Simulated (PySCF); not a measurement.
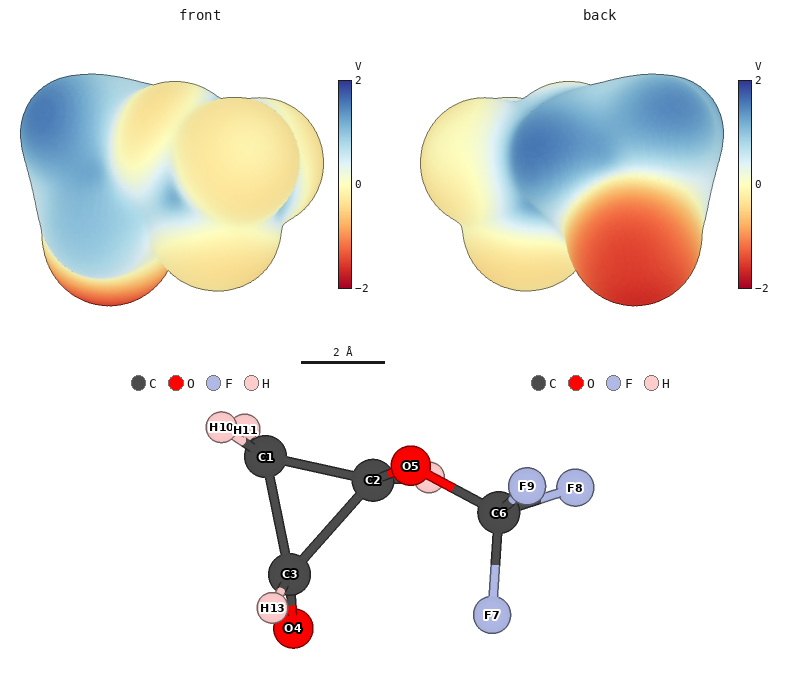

The picture shows: C4H4F3O2 (doublet). The molecular electrostatic potential painted on the density surface at 0.002 e/bohr³, seen from the front and from behind; the colour scale runs from red (negative) to blue (positive). The bare structure is drawn below in the same view.

Geometry: GFN2-xTB.

All numbers below come from UKS B3LYP, pcH-1 on C F H O, non-relativistic, mean-field spin-orbit, GIAO (PySCF).

```
atom    x (Å)    y (Å)    z (Å)
   C  -1.4138   0.7471   0.7150
   C  -0.2643   0.5234  -0.1497
   C  -1.3628  -0.6876   0.0758
   O  -2.0998  -1.0080  -0.8753
   O   0.9741   0.3299   0.4635
   C   1.9286  -0.2240  -0.2850
   F   1.6447  -1.4744  -0.6661
   F   2.1746   0.4575  -1.4119
   F   3.0530  -0.2643   0.4109
   H  -1.2423   0.7752   1.7794
   H  -2.2070   1.3724   0.3344
   H  -0.2388   0.8946  -1.1663
   H  -0.9507  -1.4414   0.7576
```

> Describe the electrostatic potential map.

The most negative region (about −1.6 V) lies over O4, the most positive (about +1.5 V) over H10 and H12. O4 is a likely acceptor of a hydrogen bond.

Run time: the PySCF run behind this (13 atoms in its input) needed 81 s of wall time on one thread of Arm Neoverse V2, with a peak memory of 0.97 GiB. The host was shared with other jobs.
